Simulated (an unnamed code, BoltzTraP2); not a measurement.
System: LaSb (invented, started as zincblende), space group F-43m.

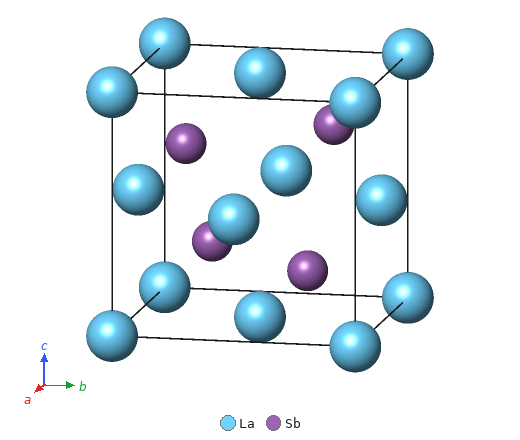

The structure (lanthanum blue, antimony purple). Some periodic images of atoms are drawn too.

```
La Sb
1.0
     0.00000    3.64113    3.64113
     3.64113    0.00000    3.64113
     3.64113    3.64113    0.00000
La Sb
1 1
Direct
  0.00000 0.00000 0.00000
  0.75000 0.75000 0.75000
```

Method: DFT PBE, scalar-relativistic, plane waves, PAW (unnamed code). Run with cutoff 420 eV, 6×6×6 k-mesh, Gaussian occupations, smearing width 0.01 eV, band mesh 16×16×16. Semilocal functionals usually give gaps that are too small, and light masses that are too light along with them. Spin–orbit coupling is left out, which can shift and split bands of the heavier elements. The structure was built on a prototype and is not known to exist; its stability against other structures was not tested.

**Question.** Give the electronic bands at this level of theory.

The 26 valence electrons fill 13 bands exactly, which allows a gap. The path shows a direct gap of 1.31 eV (valence top at W, conduction bottom at W).

The electronic bands at the labelled points (eV, zero at the Fermi level of the run; v1 is the highest filled band, c1 the lowest empty one):

```csv
point,v3,v2,v1,c1,c2,c3,c4
Γ,-1.57,-1.57,-1.57,0.92,1.46,1.46,1.46
X,-2.33,-0.68,-0.68,0.72,1.35,1.41,1.46
U,-1.99,-1.10,-0.87,0.70,1.38,1.39,1.45
jump to K,-1.99,-1.10,-0.87,0.70,1.38,1.39,1.45
Γ,-1.57,-1.57,-1.57,0.92,1.46,1.46,1.46
L,-1.86,-1.27,-1.27,1.30,1.36,1.38,1.38
W,-1.66,-1.60,-0.66,0.65,1.36,1.39,1.44
X,-2.33,-0.68,-0.68,0.72,1.35,1.41,1.46
```

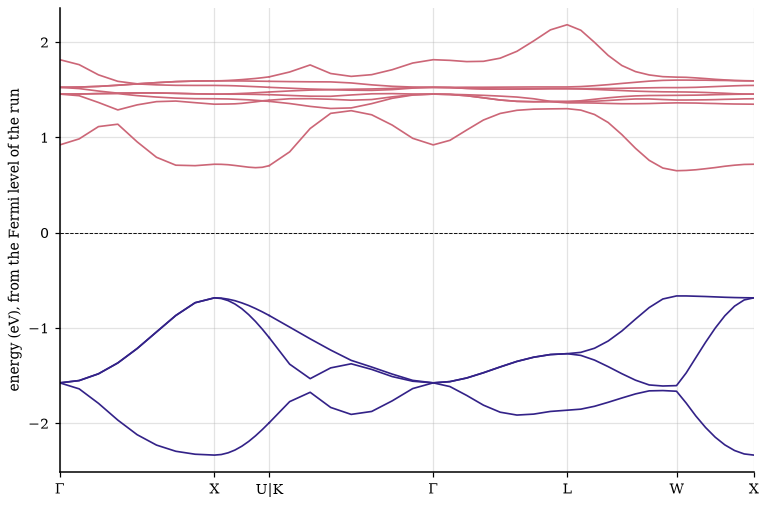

Electronic bands along the path; lines of filled and empty bands in two colours.

Wall times in the study that this comes from, which may hold more runs than are used here (LaSb, 2 atoms), all on 2 threads of Arm Neoverse V2, shared host:

| program | run | level | k-mesh | cutoff | dense mesh | runs | wall time |
| --- | --- | --- | --- | --- | --- | --- | --- |
| unnamed code | SCF | PBE | 4×4×4 | 420 eV | – | 1 | 1.1 s |
| unnamed code | cell relaxation | PBE | 6×6×6 | 420 eV | – | 3 | 3.4 to 12 s each |
| unnamed code | SCF, dense-mesh levels and bands, from a saved state | PBE | 6×6×6 | 420 eV | 16×16×16 | 1 | 12 s |
| unnamed code | SCF and states at listed k-points, from a saved state | PBE | 6×6×6 | 420 eV | – | 3 | 3.8 to 14 s each |
| BoltzTraP2 | BoltzTraP2 interpolation and integration | PBE | – | – | 16×16×16 | 1 | 4.9 s |
| unnamed code | SCF and states at listed k-points | PBE | 6×6×6 | 420 eV | – | 4 | 2.8 to 4.3 s each |
| unnamed code | relaxation of atoms and states at listed k-points | PBE | 6×6×6 | 420 eV | – | 2 | 12 s each |
| unnamed code | DFPT phonons | PBE | 6×6×6 | 420 eV | – | 1 | 40 s |
| unnamed code | SCF | PBE, spin-orbit | 6×6×6 | 420 eV | – | 1 | 10 s |
| unnamed code | SCF, dense-mesh levels and bands, from a saved state | PBE, spin-orbit | 6×6×6 | 420 eV | 14×14×14 | 1 | 62 s |
| unnamed code | SCF and states at listed k-points, from a saved state | PBE, spin-orbit | 6×6×6 | 420 eV | – | 3 | 23 to 99 s each |
| BoltzTraP2 | BoltzTraP2 interpolation and integration | PBE, spin-orbit | – | – | 14×14×14 | 1 | 4 s |
| unnamed code | SCF | RPBE | 6×6×6 | 420 eV | – | 1 | 1.9 s |
| unnamed code | SCF, dense-mesh levels and bands, from a saved state | RPBE | 6×6×6 | 420 eV | 16×16×16 | 1 | 11 s |
| unnamed code | SCF and states at listed k-points, from a saved state | RPBE | 6×6×6 | 420 eV | – | 3 | 2.7 to 14 s each |
| BoltzTraP2 | BoltzTraP2 interpolation and integration | RPBE | – | – | 16×16×16 | 1 | 5.1 s |

[Launcher and loader lines and one remark on files are left out of these logs.]

[Logs are printed without paths, hosts, clocks, repeated set-up lines and the standing remarks that a program may print on its own settings, such as how far it seeks lower states.]

[Hosts, paths, dates, database ids (printed as entryN), source tags and the programs' standing remarks are cut or masked in the printed files.]
